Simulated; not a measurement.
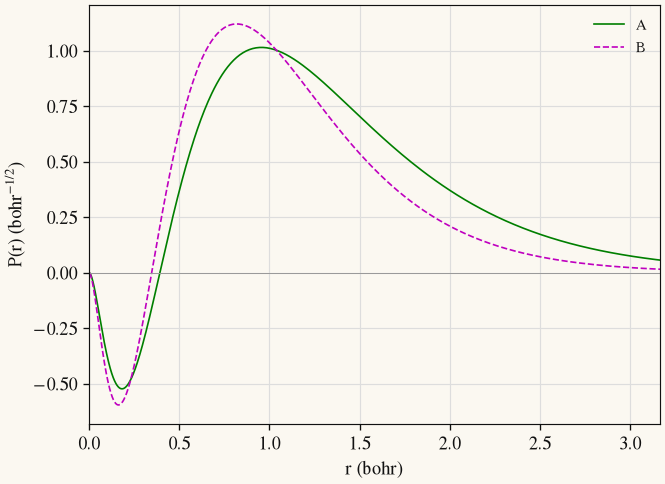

Two nuclei with the same 18 electrons, [Ar], were computed: Sc³⁺; V⁵⁺. Computed with the in-house radial solver: non-relativistic Kohn-Sham, LDA (Slater exchange, VWN5 correlation), spin-unpolarised, spherical densities, point nucleus.

The plot shows P(r) = r R(r) of the 3p orbital in both runs.

Assign A and B.

A is Sc³⁺ (⟨r⟩ = 1.13 bohr, eigenvalue −64.6 eV); B is V⁵⁺ (⟨r⟩ = 0.944 bohr, eigenvalue −117.3 eV). The larger nuclear charge pulls the orbital in.

Of two timed runs behind this, the shorter took 2.7 s of wall time and the longer 3.3 s, on one thread (processor not recorded).
